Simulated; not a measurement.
# Work function of La/Cu(100)

A slab of La/Cu(100) between vacuum on both sides (PBE, 6 × 6 k-points in the plane). The curve is the electrostatic potential energy of an electron, averaged over planes parallel to the surface; zero is the Fermi level.

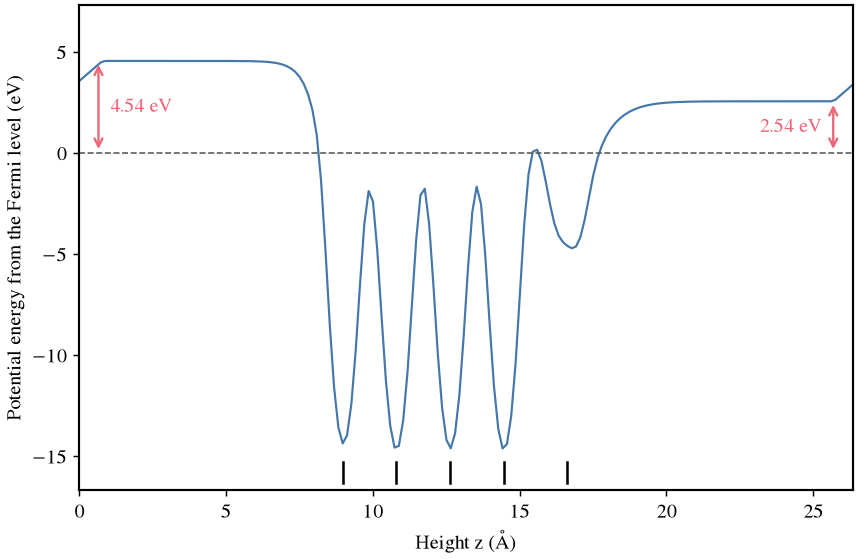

Away from the slab the potential is flat, and its height above the Fermi level is the work function: 2.54 eV on the upper face and 4.54 eV on the lower one. The difference of 2.00 eV is the step that the slab's dipole makes between its two sides. The kink at the cell's edge is the counter-step of the dipole correction. The ticks at the foot mark the five atomic layers, the adsorbate among them, 7.6 Å from the first to the last. There is one La atom to 26.1 Å² of surface. La sits on the upper face alone, in hollows; whether it would rather sit elsewhere isn't told here. The lower face is bare. Near the atoms the curve depends on how their cores are smoothed; only its flat parts count here. With so few layers the work function can still change by about a tenth of an eV as the slab grows.

Values given without a source come from calculations.

Cost of the run (relaxation of atoms and DOS, PBE, LaCu16, 17 atoms, k-mesh 6×6×1, cutoff 420 eV): 6.3 min of wall time on 4 threads of Arm Neoverse V2, shared host.
